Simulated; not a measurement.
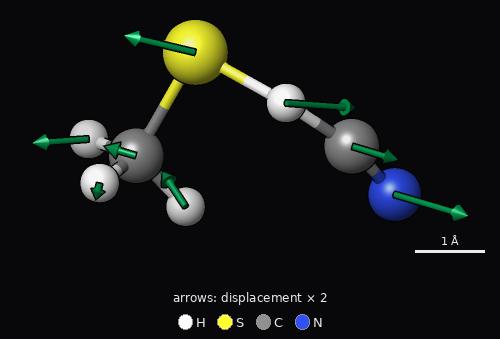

This is a relaxation of C$_{2}$H$_{4}$NS (multiplicity 2) (started from a transition state, displaced along its imaginary mode). The starting structure is drawn; green arrows show the displacements, 2 times their true length. The two geometries are superimposed by the best rigid fit.

A ball-and-stick model, seen at a tilt.

Computed with UKS PBE0-D4/def2-TZVP. Set-up: force threshold 0.005 eV/Å; at most 200 steps.

Question: What did the optimiser do to the structure, and how much energy did it gain?

Answer: The atom that moves furthest after the best rigid fit is the N atom (0.70 Å). Largest moves by element: N 0.70 Å, H 0.66 Å, S 0.57 Å, C 0.37 Å. Some distances before and after: H–S 1.575 → 2.538 Å, C–S 2.656 → 3.559 Å, C–H 1.298 → 1.080 Å, C–N 1.172 → 1.147 Å. Bonds break: H–S (1.58 → 2.54 Å). Bond angles that change, for instance: H–C–N 165.0° → 178.6°, H–C–H 111.1° → 107.4°, S–C–H 109.5° → 106.4°. Over 23 accepted moves (25 points after the start) the energy falls by 99.1 kJ/mol. The largest force component goes from 2 to 0.0019 eV/Å. The line search rejected the trial steps at points 4, 24 of the run, counted from 0.

Run time: the PBE0-D4/def2-TZVP run behind this (8 atoms in its input) took 1.7 min of wall time on 4 threads (processor not recorded). The program was a development build.
